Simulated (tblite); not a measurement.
## Geometry relaxation of BF₃

BF₃ (boron trifluoride), SMILES FB(F)F, computed with GFN2-xTB geometry optimisation, gas phase (tblite 0.8.0).

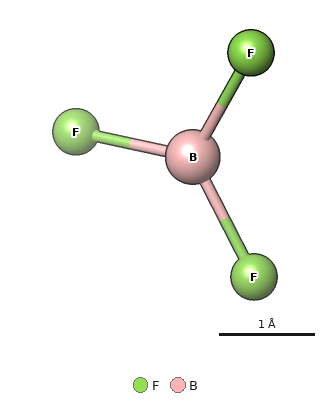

Figure 1. The input geometry (ball-and-stick view, seen at a tilt). Bond lengths as drawn: B–F 1.42 to 1.47 Å.

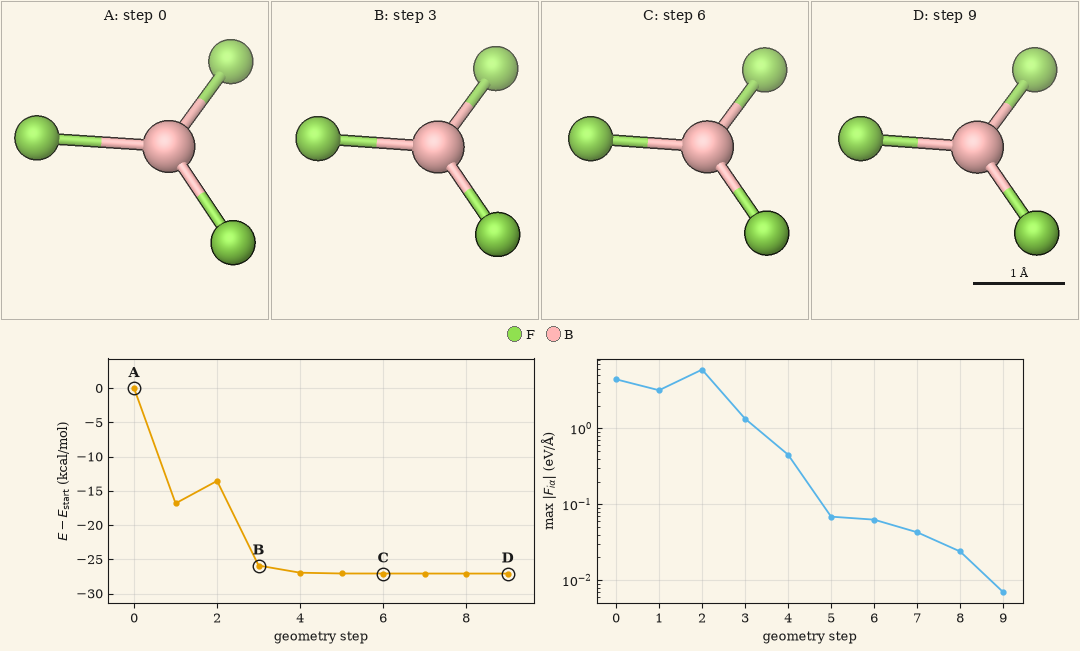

Figure 2. Frames of the relaxation (ball-and-stick view, seen at a tilt) above the curves, on which the letters mark them (steps are counted from 0).

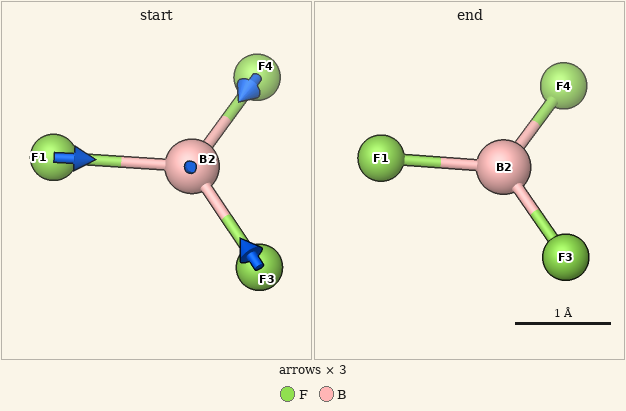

Figure 3. Before (left) and after (right) the relaxation, at one scale (ball-and-stick view, seen at a tilt). The blue arrows give the displacements, magnified 3 times. The largest move after the best rigid fit is that of F1, 0.15 Å. By element the largest moves are F 0.15 Å, B 0.04 Å. Among the contacts that change: F1–B2 1.465 → 1.301 Å, B2–F4 1.453 → 1.300 Å, B2–F3 1.421 → 1.300 Å. After 9 geometry steps the energy has fallen by 27.1 kcal/mol. The largest force component goes from 4.4 to 0.007 eV/Å. (Atoms are counted from 1 in the order of the input.)

The input that produced these results follows, with the program's output.

The input:
```
{"job": {"kind": "relax", "xc": "GFN2-xTB", "basis": "xTB"}, "charge": 0, "multiplicity": 1}
F      1.313700    -0.625400     0.062800
B     -0.009700    -0.005800    -0.045200
F     -1.185000    -0.803900    -0.045100
F     -0.098600     1.444600    -0.018200
```

The first line tells a small driver script what to run in tblite; the rest is the geometry in Å.

Launched with:
```bash
OMP_NUM_THREADS=1 python <driver script> task.json out
```

The program's output:
```
step      E/eV     max force
  0    -422.62986    4.542
  1    -423.35962    3.352
  2    -423.21733    6.615
  3    -423.75342    1.487
  4    -423.79876    0.500
  5    -423.80374    0.094
  6    -423.80392    0.063
  7    -423.80405    0.045
  8    -423.80415    0.026
  9    -423.80416    0.008
```

Trajectory as extended XYZ (Å, eV, eV/Å), 10 frames, from step=0 to step=9:
```
4
Properties=species:S:1:pos:R:3:forces:R:3 step=0 energy=-422.62986
F     1.3137   -0.6254    0.0628   -4.1110   1.8890  -0.4010
B    -0.0097   -0.0058   -0.0452    0.3920   0.2150   0.6200
F    -1.1850   -0.8039   -0.0451    3.4690   2.3430  -0.0680
F    -0.0986    1.4446   -0.0182    0.2500  -4.4470  -0.1510
4
Properties=species:S:1:pos:R:3:forces:R:3 step=1 energy=-423.35962
F     1.2550   -0.5984    0.0571   -3.0310   1.4020  -0.2890
B    -0.0041   -0.0027   -0.0363    0.4550   0.1920   0.4370
F    -1.1354   -0.7704   -0.0461    2.3800   1.5960  -0.0450
F    -0.0950    1.3811   -0.0204    0.1960  -3.1900  -0.1030
4
Properties=species:S:1:pos:R:3:forces:R:3 step=2 energy=-423.21733
F     1.1018   -0.5275    0.0425    5.9270  -2.9230   0.2900
B     0.0188    0.0070   -0.0142   -2.1900  -0.8100  -0.0880
F    -1.0151   -0.6896   -0.0484   -3.2580  -2.2300  -0.1270
F    -0.0851    1.2198   -0.0256   -0.4790   5.9630  -0.0750
4
Properties=species:S:1:pos:R:3:forces:R:3 step=3 energy=-423.75342
F     1.2018   -0.5747    0.0506   -1.3460   0.6190  -0.1290
B    -0.0028   -0.0016   -0.0247    0.6760   0.2500   0.2100
F    -1.0865   -0.7378   -0.0480    0.5890   0.3800  -0.0340
F    -0.0921    1.3236   -0.0236    0.0810  -1.2480  -0.0470
4
Properties=species:S:1:pos:R:3:forces:R:3 step=4 energy=-423.79876
F     1.1835   -0.5666    0.0484   -0.4520   0.2060  -0.0610
B     0.0034    0.0008   -0.0206    0.2190   0.0720   0.1250
F    -1.0753   -0.7306   -0.0488    0.1990   0.1140  -0.0300
F    -0.0911    1.3059   -0.0247    0.0350  -0.3920  -0.0340
4
Properties=species:S:1:pos:R:3:forces:R:3 step=5 energy=-423.80374
F     1.1742   -0.5625    0.0469    0.0690  -0.0390  -0.0200
B     0.0064    0.0018   -0.0174   -0.0640   0.0050   0.0690
F    -1.0697   -0.7272   -0.0496   -0.0100  -0.0240  -0.0240
F    -0.0904    1.2975   -0.0256    0.0050   0.0590  -0.0240
4
Properties=species:S:1:pos:R:3:forces:R:3 step=6 energy=-423.80392
F     1.1752   -0.5630    0.0467   -0.0020  -0.0050  -0.0210
B     0.0057    0.0019   -0.0166   -0.0020   0.0030   0.0630
F    -1.0700   -0.7277   -0.0498   -0.0020  -0.0160  -0.0210
F    -0.0904    1.2984   -0.0259    0.0060   0.0180  -0.0210
4
Properties=species:S:1:pos:R:3:forces:R:3 step=7 energy=-423.80405
F     1.1754   -0.5633    0.0461   -0.0250   0.0080  -0.0150
B     0.0054    0.0020   -0.0149    0.0110   0.0050   0.0430
F    -1.0701   -0.7281   -0.0504    0.0080  -0.0050  -0.0140
F    -0.0902    1.2990   -0.0265    0.0060  -0.0080  -0.0140
4
Properties=species:S:1:pos:R:3:forces:R:3 step=8 energy=-423.80415
F     1.1751   -0.5634    0.0452   -0.0240   0.0100  -0.0040
B     0.0050    0.0023   -0.0121    0.0170   0.0010   0.0090
F    -1.0698   -0.7286   -0.0513    0.0050   0.0000  -0.0020
F    -0.0899    1.2993   -0.0274    0.0020  -0.0120  -0.0030
4
Properties=species:S:1:pos:R:3:forces:R:3 step=9 energy=-423.80416
F     1.1748   -0.5634    0.0449   -0.0070   0.0030   0.0000
B     0.0051    0.0023   -0.0114    0.0030   0.0010   0.0000
F    -1.0696   -0.7287   -0.0516    0.0030   0.0010   0.0000
F    -0.0898    1.2992   -0.0276    0.0010  -0.0050   0.0000
```

Key numbers:

- outcome: converged
- total energy: −423.8042 eV
- hardware: 1 CPU thread, shared host
- peak memory: 0.19 GiB

The GFN2-xTB geometry optimisation behind this (4 atoms in its input) took 0.03 s of wall time on one thread of Arm Neoverse V1. The machine was shared with other jobs.
